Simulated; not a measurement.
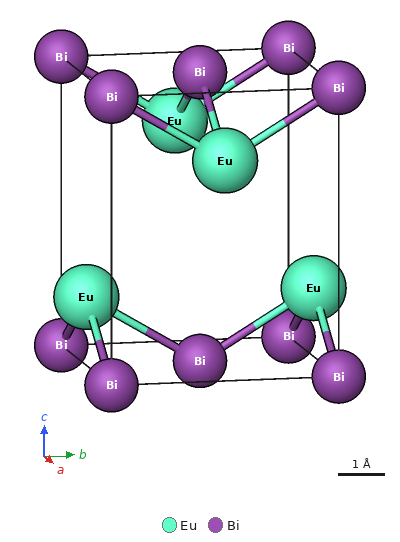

Fig. 1: The structure as given in the input (ball-and-stick view of the cell of the calculation, seen slightly off an axis). An atom can appear more than once, as a periodic image. Near neighbours in the periodic cell (some may lie outside the picture): Eu has 4 Bi at 3.01 Å; Bi has 4 Eu at 3.01 Å.

EuBi: geometry relaxation (part 1 of 2)

EuBi (P4/nmm, 4 atoms in the cell), computed with DFT PBE+U, scalar-relativistic, plane waves, PAW, Ueff = 6 eV on Eu f, spin-polarised.

The structure was built on a prototype by a generator; it need not be a known phase. Figures and captions count atoms from 1; the log counts them from 0 in places.

### Input
```yaml
crystal:
  lattice:
    - [5.1611689733, 0.0, 0.0]
    - [0.0, 5.1611689733, 0.0]
    - [0.0, 0.0, 6.5035025156]
  atoms:
    - { symbol: Eu, position: [0.5, 0.0, 0.2368], spin: 7.58 }
    - { symbol: Eu, position: [0.0, 0.5, 0.7632], spin: 7.58 }
    - { symbol: Bi, position: [0.0, 0.0, 0.0] }
    - { symbol: Bi, position: [0.5, 0.5, 0.0] }
basis:
  ecutwfc: 420
  ecutrho_ratio: 4
kpoints:
  mp_grid: { grid: [4, 4, 4] }
hamiltonian:
  xc: pbe
  hubbard: { sites: [{ species: Eu, l: f, u_eff: 6.0 }] }
scf:
  occupations: { method: gaussian, width: 0.05 }
  lower_state_search: "off"
output:
  forces: true
  stress: true
  eigenvalues: true
  populations: true
magnetization:
  spin_polarized: true
relax:
  f_tol: 0.04
  max_steps: 40
  cell: { stress_tol: 0.4, fix: [volume] }
checkpoint:
  read: start.run
  write: ck
  compress: false
  write_wavefunctions: false
  write_every: 100000
```

Run as:
```bash
dft run input.yaml --threads 2 --pin off --max-ram 2662MiB --backend cpu --events-out ev --progress --plain --runs-dir out
```

### Log
```
Warning: checkpoint.read: spin seed differs: saved 042228a86fac…, current 5fcabb6dc1da…; the loaded state replaces the seed-built initial guess (but the starting_ns of a DFT+U solve that opens without the state's occupation matrices), so the run may converge into the producing seed's basin, or, where the symmetry group that follows from this deck's starting moments and starting_ns does not hold the saved magnetisation, lose that magnetisation at its first build. Where atoms have moved since the state was saved, this difference can also decide whether moments are moved with them. A self-consistent run of this deck without the state starts from its starting moments and, under a DFT+U term, its starting_ns
Eu: projections on atomic orbitals take those of the free atom [Kr 4d10] 4f7 5s2 5p6 5d0 6s2, of charge +0.00 (hamiltonian.pseudopotentials.projection_atoms); the dataset's partial waves leave at most 1.0e-3 of an orbital's norm unspanned inside its sphere
Bi: projections on atomic orbitals take those of the free atom [Xe 4f14] 5d10 6s2 6p3, of charge +0.00 (hamiltonian.pseudopotentials.projection_atoms); the dataset's partial waves leave at most 4.7e-5 of an orbital's norm unspanned inside its sphere
Engine: dft, aarch64-unknown-linux-gnu
Pseudopotentials: kind: paw
Pseudopotential: Eu, paw, valence charge 17, recommended cutoff 420 eV (normal), Eu.paw
Pseudopotential: Bi, paw, valence charge 15, recommended cutoff 420 eV (normal), Bi.paw
Functional definition: PBE
  parameter kappa = 0.804
  parameter beta = 0.06672455060314922
  exchange = pbe_x(kappa = kappa, mu = beta*pi^2/3)
  correlation = pbe_c(beta = beta)
Crystal: 4 atoms, lattice volume = 173.238 Å³
Basis set: ecut = 420 eV, 3381 PW (Γ), exchange–correlation on 72×72×90 points (8 copies of the dense FFT grid, shifted against one another)
Bands: 48, of which v1, the nominal top of the filled ones, is band 32 counted from 1 (31 counted from 0)
Symmetry: 16 space group operations
Space group: P4/nmm (ITA 129), of the structure as read, at distance tolerance 5.6e-5 Å
Magnetic group: BNS 129.411 (UNI 1071), of the structure as read, at distance tolerance 5.6e-5 Å
k-points: 18 of 64
Non-local potential: Eu, projectors of the file, l = 0: 3, l = 1: 2, l = 2: 2, l = 3: 3
Non-local potential: Bi, projectors of the file, l = 0: 2, l = 1: 2, l = 2: 2, l = 3: 2
PAW form: soft (Blöchl's): semilocal exchange-correlation on the pseudo side does not see the compensation charge
PAW one-centre angular grid: Eu, 590 points (default); XC on 64 Gauss nodes
PAW one-centre angular grid: Bi, 590 points (default); XC on 64 Gauss nodes
Initial density: read from a saved state, or passed on in memory by an earlier SCF of this step, an earlier step, the calling program or the single point that the run made first
Stability of the state it starts from, as read at its close in the collinear treatment: not read negative (Ritz values of 1 − χ₀K, real part plus size of imaginary part, from 0.89 to 1.2, by its mixing steps under the symmetry group of the SCF that read it); nothing settles its magnetic order
Starting moments: Σ|m| = 15.16 μB on 2 of 4 sites; this step starts from the density that it was given
Initial wavefunctions: pseudopotential atomic-orbital guess
Functional: x = pbe(κ = 0.804, μ = 0.2195149727645171), c = pbe(β = 0.06672455060314922)
iter 1 solved again at ethr=2.07e-7 eV; its pass at ethr=3.10e-3 eV (dr2=1.33e-4 eV) is discarded
SCF iter   1: F=—  HF=-42325.778224 eV  |F-HF|=—  |Δ(HF+E_count)|=         —  Δρ=1.57e-6 (↑1.57e-6 ↓1.45e-6)  dr2=1.74e-8  dr2_m=7.99e-10  M=14.094 μB ∫|m|=14.285 μB  β_m=0.30  ethr=2.07e-7  ⟨swp⟩=5.4  Hψ=13715  notcnv=0
eigensolver tolerance schedule: the retry pair's looser diagonalisation over-reported the residual by 7649.13 of it (diagonalisation noise at 1.05 of the residual, at the tolerance the schedule requests for it); recorded, not acted on — ethr = c·dr2/N_el stays at c = 1.0e-1
preconditioner: auto → Resta (q_TF=auto, 2.311 Å⁻¹)  ε∞=2.6  [insulator: Δε(μ)=0.110 eV  Ē_g=17.294 eV  σ=0.050 eV  W_gap=0.68  n_scr=36 (ndim 8)  ℏωp=21.9 eV  f_vac=0.215  D(μ)=2.55/eV (n_scr^D=14)  ε∞_Penn≈2.6]
spin=Collinear: Resta preconditioning applied to the charge; magnetization (m = ρ↑ − ρ↓) channel mixes plain (no charge-response kernel on spin).
SCF iter   2: F=—  HF=-42325.778228 eV  |F-HF|=—  |Δ(HF+E_count)|=   3.18e-6  Δρ=1.12e-6 (↑1.12e-6 ↓1.01e-6)  dr2=8.03e-9  dr2_m=4.79e-10  M=14.094 μB ∫|m|=14.285 μB  β_m=0.41  ethr=2.71e-11  ⟨swp⟩=10.8  Hψ=9347  notcnv=0
SCF iter   3: F=-42325.778228 eV  HF=-42325.778228 eV  |F-HF|=5.84e-9  |Δ(HF+E_count)|=   4.81e-9  Δρ=6.43e-7 (↑6.16e-7 ↓6.43e-7)  dr2=4.01e-9  dr2_m=1.51e-10  M=14.094 μB ∫|m|=14.285 μB  ethr=1.25e-11  ⟨swp⟩=2.1  Hψ=4323  notcnv=0
SCF 1 converged in 3 iterations: F = -42325.778228 eV  dr2 = 4.01e-9
  greatest PAW one-centre occupation: 1.000 electrons in one spin orbital (limit 2), on the Eu atom at site 1 (counted from 0), in its partial waves of l = 0
relax step   1: F+E_penalty+E_count = -42325.77822753 eV  Δ(F+E_penalty+E_count) = +0.000e0 eV  max|allowed force component| = 2.090e0 eV/Å  Δτ_max = 0.0000 Å  P = +6.881 GPa  Ω = 173.238 Å³  fix = [volume]  reactions: volume +6.881 GPa  (3 SCF iters, dr2 threshold 1.00e-7 eV, accepted)
Basis set: ecut = 420 eV, 3389 PW (Γ), exchange–correlation on 72×72×90 points (8 copies of the dense FFT grid, shifted against one another)
Initial density: handed on by an earlier stage of this run
Initial wavefunctions: those handed on with the density
iter 1 solved again at ethr=2.02e-3 eV; its pass at ethr=3.10e-3 eV (dr2=1.29e0 eV) is discarded
SCF iter   1: F=—  HF=-42316.523515 eV  |F-HF|=—  |Δ(HF+E_count)|=         —  Δρ=1.10e-1 (↑1.10e-1 ↓8.31e-2)  dr2=1.30e0  dr2_m=1.47e1  M=14.116 μB ∫|m|=14.374 μB  β_m=0.30  ethr=2.02e-3  ⟨swp⟩=1.1  Hψ=10545  notcnv=0
preconditioner: auto → Kerker (q_TF=auto, 2.311 Å⁻¹)  [metal: Δε(μ)=0.042 eV  Ē_g=17.081 eV  σ=0.050 eV  W_gap=0.44  n_scr=36 (ndim 8)  ℏωp=21.9 eV  f_vac=0.084  D(μ)=1.54/eV (n_scr^D=6)]
spin=Collinear: Kerker preconditioning applied to the charge; magnetization (m = ρ↑ − ρ↓) channel mixes plain (no charge-response kernel on spin).
SCF iter   2: F=—  HF=-42321.352367 eV  |F-HF|=—  |Δ(HF+E_count)|=    4.83e0  Δρ=7.87e-2 (↑7.87e-2 ↓6.11e-2)  dr2=5.22e-1  dr2_m=7.74e0  M=14.103 μB ∫|m|=14.376 μB  β_m=0.65  ethr=2.02e-3  ⟨swp⟩=3.1  Hψ=3755  notcnv=0  defer=2
preconditioner: auto → Resta (q_TF=auto, 2.311 Å⁻¹)  ε∞=2.6  [insulator: Δε(μ)=0.090 eV  Ē_g=17.126 eV  σ=0.050 eV  W_gap=0.80  n_scr=36 (ndim 8)  ℏωp=21.9 eV  f_vac=0.102  D(μ)=0.80/eV (n_scr^D=0)  ε∞_Penn≈2.6]
spin=Collinear: Resta preconditioning applied to the charge; magnetization (m = ρ↑ − ρ↓) channel mixes plain (no charge-response kernel on spin).
SCF iter   3: F=—  HF=-42326.519592 eV  |F-HF|=—  |Δ(HF+E_count)|=    5.17e0  Δρ=6.82e-3 (↑6.82e-3 ↓2.99e-3)  dr2=9.08e-2  dr2_m=2.28e-2  M=14.094 μB ∫|m|=14.348 μB  β_m=0.59  ethr=8.16e-4  ⟨swp⟩=5.3  Hψ=5315  notcnv=0  defer=45
SCF iter   4: F=—  HF=-42326.484158 eV  |F-HF|=—  |Δ(HF+E_count)|=   3.54e-2  Δρ=1.71e-3 (↑1.22e-3 ↓1.71e-3)  dr2=5.25e-3  dr2_m=1.93e-3  M=14.095 μB ∫|m|=14.372 μB  β_m=0.60  ethr=1.42e-4  ⟨swp⟩=3.8  Hψ=3898  notcnv=0  defer=171
SCF iter   5: F=—  HF=-42326.484151 eV  |F-HF|=—  |Δ(HF+E_count)|=   6.70e-6  Δρ=5.31e-4 (↑4.91e-4 ↓5.31e-4)  dr2=5.04e-4  dr2_m=2.11e-4  M=14.095 μB ∫|m|=14.369 μB  β_m=0.72  ethr=8.20e-6  ⟨swp⟩=2.6  Hψ=2983  notcnv=0  defer=175
SCF iter   6: F=—  HF=-42326.484437 eV  |F-HF|=—  |Δ(HF+E_count)|=   2.86e-4  Δρ=1.27e-4 (↑1.27e-4 ↓1.05e-4)  dr2=4.34e-5  dr2_m=1.19e-5  M=14.095 μB ∫|m|=14.370 μB  β_m=0.72  ethr=7.88e-7  ⟨swp⟩=2.0  Hψ=2490  notcnv=0  defer=175
SCF iter   7: F=—  HF=-42326.484442 eV  |F-HF|=—  |Δ(HF+E_count)|=   4.41e-6  Δρ=3.04e-5 (↑3.04e-5 ↓2.41e-5)  dr2=2.76e-6  dr2_m=7.12e-7  M=14.095 μB ∫|m|=14.369 μB  β_m=0.86  ethr=6.77e-8  ⟨swp⟩=2.0  Hψ=2555  notcnv=0  defer=181
iter 8 did not close the SCF: its close was put off until two iterations running show no level that it waits for move by more than its bar (scf_convergence_deferred on its scf_iter line)
SCF iter   8: F=-42326.484445 eV  HF=-42326.484445 eV  |F-HF|=9.23e-8  |Δ(HF+E_count)|=   3.55e-6  Δρ=5.45e-6 (↑5.45e-6 ↓3.24e-6)  dr2=1.39e-7  dr2_m=1.10e-8  M=14.095 μB ∫|m|=14.369 μB  β_m=0.88  ethr=6.25e-10  ⟨swp⟩=15.6  Hψ=11267  notcnv=0
iter 9 did not close the SCF: its close was put off until two iterations running show no level that it waits for move by more than its bar (scf_convergence_deferred on its scf_iter line)
SCF iter   9: F=-42326.484445 eV  HF=-42326.484445 eV  |F-HF|=1.51e-8  |Δ(HF+E_count)|=   1.23e-7  Δρ=1.39e-6 (↑1.39e-6 ↓1.22e-6)  dr2=2.33e-8  dr2_m=1.75e-10  M=14.095 μB ∫|m|=14.369 μB  β_m=0.94  ethr=2.17e-10  ⟨swp⟩=3.0  Hψ=5780  notcnv=0
SCF iter  10: F=-42326.484445 eV  HF=-42326.484445 eV  |F-HF|=7.57e-10  |Δ(HF+E_count)|=   2.15e-8  Δρ=2.52e-7 (↑2.52e-7 ↓2.45e-7)  dr2=6.83e-10  dr2_m=1.94e-11  M=14.095 μB ∫|m|=14.369 μB  ethr=3.65e-11  ⟨swp⟩=2.4  Hψ=4782  notcnv=0
SCF 2 converged in 10 iterations: F = -42326.484445 eV  dr2 = 6.83e-10
relax step   2: F+E_penalty+E_count = -42326.48444540 eV  Δ(F+E_penalty+E_count) = -7.062e-1 eV  max|allowed force component| = 1.376e0 eV/Å  Δτ_max = 0.1950 Å  P = +3.803 GPa  Ω = 173.238 Å³  fix = [volume]  reactions: volume +3.803 GPa  (10 SCF iters, dr2 threshold 4.00e-7 eV, accepted)
[... from here on the SCF iterations and repeated set-up lines of each step are left out, up to the last step ...]
SCF 3 converged in 11 iterations: F = -42326.891528 eV  dr2 = 9.19e-9
relax step   3: F+E_penalty+E_count = -42326.89152807 eV  Δ(F+E_penalty+E_count) = -4.071e-1 eV  max|allowed force component| = 6.929e-1 eV/Å  Δτ_max = 0.1975 Å  P = +1.333 GPa  Ω = 173.238 Å³  fix = [volume]  reactions: volume +1.333 GPa  (11 SCF iters, dr2 threshold 4.00e-7 eV, accepted)
SCF 4 converged in 11 iterations: F = -42327.149495 eV  dr2 = 2.58e-9
relax step   4: F+E_penalty+E_count = -42327.14949482 eV  Δ(F+E_penalty+E_count) = -2.580e-1 eV  max|allowed force component| = 2.396e-1 eV/Å  Δτ_max = 0.1950 Å  P = -0.685 GPa  Ω = 173.238 Å³  energy of the carried Pulay correction = +3.097e-15 eV  fix = [volume]  reactions: volume -0.685 GPa  (11 SCF iters, dr2 threshold 4.00e-7 eV, accepted)
SCF 5 converged in 10 iterations: F = -42327.366638 eV  dr2 = 2.50e-10
relax step   5: F+E_penalty+E_count = -42327.36663781 eV  Δ(F+E_penalty+E_count) = -2.171e-1 eV  max|allowed force component| = 1.487e-1 eV/Å  Δτ_max = 0.1040 Å  P = -1.698 GPa  Ω = 173.238 Å³  energy of the carried Pulay correction = -4.581e-17 eV  fix = [volume]  reactions: volume -1.698 GPa  (10 SCF iters, dr2 threshold 4.00e-7 eV, accepted)
SCF 6 converged in 10 iterations: F = -42327.578015 eV  dr2 = 1.32e-10
relax step   6: F+E_penalty+E_count = -42327.57801496 eV  Δ(F+E_penalty+E_count) = -2.114e-1 eV  max|allowed force component| = 2.276e-1 eV/Å  Δτ_max = 0.0832 Å  P = -2.468 GPa  Ω = 173.238 Å³  energy of the carried Pulay correction = -9.162e-18 eV  fix = [volume]  reactions: volume -2.468 GPa  (10 SCF iters, dr2 threshold 4.00e-7 eV, accepted)
SCF 7 converged in 10 iterations: F = -42327.765148 eV  dr2 = 9.55e-11
relax step   7: F+E_penalty+E_count = -42327.76514806 eV  Δ(F+E_penalty+E_count) = -1.871e-1 eV  max|allowed force component| = 2.356e-1 eV/Å  Δτ_max = 0.1155 Å  P = -3.297 GPa  Ω = 173.238 Å³  fix = [volume]  reactions: volume -3.297 GPa  (10 SCF iters, dr2 threshold 4.00e-7 eV, accepted)
SCF 8 converged in 10 iterations: F = -42327.896940 eV  dr2 = 1.71e-9
relax step   8: F+E_penalty+E_count = -42327.89693980 eV  Δ(F+E_penalty+E_count) = -1.318e-1 eV  max|allowed force component| = 2.036e-1 eV/Å  Δτ_max = 0.2000 Å  P = -4.342 GPa  Ω = 173.238 Å³  fix = [volume]  reactions: volume -4.342 GPa  (10 SCF iters, dr2 threshold 4.00e-7 eV, accepted)
SCF 9 converged in 9 iterations: F = -42327.943241 eV  dr2 = 1.96e-9
relax step   9: F+E_penalty+E_count = -42327.94324122 eV  Δ(F+E_penalty+E_count) = -4.630e-2 eV  max|allowed force component| = 1.028e-1 eV/Å  Δτ_max = 0.2000 Å  P = -4.852 GPa  Ω = 173.238 Å³  fix = [volume]  reactions: volume -4.852 GPa  (9 SCF iters, dr2 threshold 4.00e-7 eV, accepted)
SCF 10 converged in 10 iterations: F = -42327.962839 eV  dr2 = 2.24e-10
relax step  10: F+E_penalty+E_count = -42327.96283857 eV  Δ(F+E_penalty+E_count) = -1.960e-2 eV  max|allowed force component| = 3.514e-2 eV/Å  Δτ_max = 0.1976 Å  P = -5.139 GPa  Ω = 173.238 Å³  fix = [volume]  reactions: volume -5.139 GPa  (10 SCF iters, dr2 threshold 4.00e-7 eV, accepted)
SCF 11 converged in 9 iterations: F = -42327.966466 eV  dr2 = 7.33e-10
relax step  11: F+E_penalty+E_count = -42327.96646622 eV  Δ(F+E_penalty+E_count) = -3.628e-3 eV  max|allowed force component| = 1.442e-2 eV/Å  Δτ_max = 0.0973 Å  P = -5.190 GPa  Ω = 173.238 Å³  energy of the carried Pulay correction = +3.665e-17 eV  fix = [volume]  reactions: volume -5.190 GPa  (9 SCF iters, accepted)
SCF 12 converged in 11 iterations: F = -42327.967469 eV  dr2 = 1.20e-11
relax step  12: F+E_penalty+E_count = -42327.96746908 eV  Δ(F+E_penalty+E_count) = -1.003e-3 eV  max|allowed force component| = 5.243e-3 eV/Å  Δτ_max = 0.0699 Å  P = -5.211 GPa  Ω = 173.238 Å³  energy of the carried Pulay correction = +1.832e-17 eV  fix = [volume]  reactions: volume -5.211 GPa  (11 SCF iters, accepted)
Basis set: ecut = 420 eV, 3373 PW (Γ), exchange–correlation on 80×80×72 points (8 copies of the dense FFT grid, shifted against one another)
Initial wavefunctions: pseudopotential atomic-orbital guess (no wavefunctions were taken with the density)
iter 1 solved again at ethr=1.97e-7 eV; its pass at ethr=3.10e-3 eV (dr2=1.26e-4 eV) is discarded
SCF iter   1: F=—  HF=-42327.976852 eV  |F-HF|=—  |Δ(HF+E_count)|=         —  Δρ=5.51e-4 (↑5.50e-4 ↓5.51e-4)  dr2=9.65e-5  dr2_m=1.05e-5  M=14.087 μB ∫|m|=14.373 μB  β_m=0.30  ethr=1.97e-7  ⟨swp⟩=5.1  Hψ=13572  notcnv=0
preconditioner: auto → Kerker (q_TF=auto, 2.311 Å⁻¹)  [metal: Δε(μ)=0.019 eV  Ē_g=7.671 eV  σ=0.050 eV  W_gap=0.21  n_scr=30 (ndim 8)  ℏωp=14.9 eV  f_vac=0.000  D(μ)=2.18/eV (n_scr^D=10)]
spin=Collinear: Kerker preconditioning applied to the charge; magnetization (m = ρ↑ − ρ↓) channel mixes plain (no charge-response kernel on spin).
SCF iter   2: F=—  HF=-42327.982976 eV  |F-HF|=—  |Δ(HF+E_count)|=   6.12e-3  Δρ=3.94e-4 (↑3.94e-4 ↓3.89e-4)  dr2=5.23e-5  dr2_m=6.23e-6  M=14.087 μB ∫|m|=14.373 μB  β_m=0.54  ethr=1.51e-7  ⟨swp⟩=2.0  Hψ=2117  notcnv=0
SCF iter   3: F=—  HF=-42327.988762 eV  |F-HF|=—  |Δ(HF+E_count)|=   5.79e-3  Δρ=7.65e-5 (↑7.43e-5 ↓7.65e-5)  dr2=2.07e-6  dr2_m=2.89e-7  M=14.086 μB ∫|m|=14.373 μB  β_m=0.54  ethr=8.18e-8  ⟨swp⟩=2.5  Hψ=2735  notcnv=0
SCF iter   4: F=—  HF=-42327.988940 eV  |F-HF|=—  |Δ(HF+E_count)|=   1.78e-4  Δρ=8.51e-6 (↑6.97e-6 ↓8.51e-6)  dr2=3.20e-7  dr2_m=1.83e-8  M=14.086 μB ∫|m|=14.373 μB  β_m=0.70  ethr=3.24e-9  ⟨swp⟩=2.1  Hψ=2706  notcnv=0
SCF iter   5: F=—  HF=-42327.988941 eV  |F-HF|=—  |Δ(HF+E_count)|=   2.00e-7  Δρ=2.93e-6 (↑2.93e-6 ↓2.62e-6)  dr2=5.68e-8  dr2_m=1.88e-9  M=14.086 μB ∫|m|=14.373 μB  β_m=0.85  ethr=5.01e-10  ⟨swp⟩=2.0  Hψ=2858  notcnv=0
SCF iter   6: F=—  HF=-42327.988941 eV  |F-HF|=—  |Δ(HF+E_count)|=   3.90e-8  Δρ=9.57e-7 (↑9.57e-7 ↓8.56e-7)  dr2=6.56e-9  dr2_m=1.90e-10  M=14.086 μB ∫|m|=14.373 μB  β_m=0.93  ethr=8.87e-11  ⟨swp⟩=2.1  Hψ=2660  notcnv=0
SCF iter   7: F=-42327.988941 eV  HF=-42327.988941 eV  |F-HF|=2.33e-10  |Δ(HF+E_count)|=   1.41e-8  Δρ=3.37e-7 (↑3.37e-7 ↓3.00e-7)  dr2=1.81e-9  dr2_m=6.51e-12  M=14.086 μB ∫|m|=14.373 μB  ethr=4.00e-12  ⟨swp⟩=7.3  Hψ=6659  notcnv=0
SCF 13 converged in 7 iterations: F = -42327.988941 eV  dr2 = 1.81e-9
relax step  13: F+E_penalty+E_count = -42327.98894068 eV  Δ(F+E_penalty+E_count) = -2.147e-2 eV  max|allowed force component| = 5.193e-3 eV/Å  Δτ_max = 0.0000 Å  P = -4.957 GPa  Ω = 173.238 Å³  fix = [volume]  reactions: volume -4.957 GPa  stress off target by 2.67e-1 GPa on what of the cell is left free  SCF on the basis re-selected at this cell (its energy is not comparable with the rows above)  (7 SCF iters)
```

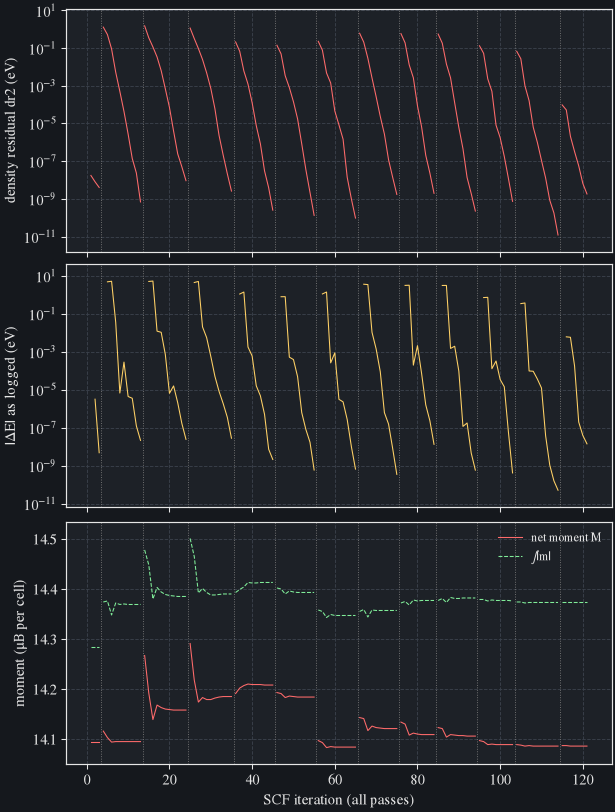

Fig. 2: Convergence of the self-consistent field: density residual dr2, size of the energy change and magnetic moment against the SCF iteration. The dotted lines part the SCF passes of the relaxation: geometry steps, rejected trials and re-solves on a re-selected basis. The 13 passes take 3 to 11 iterations each, 121 in all. The net moment starts and ends at 14.1 μB per cell.

Run time: the PBE+U fixed-volume relaxation behind this (4 atoms in its input) needed 3.7 min (wall time) on 2 threads of Arm Neoverse V2, with a peak memory of 0.67 GiB. The host was shared, and the program was a development build.
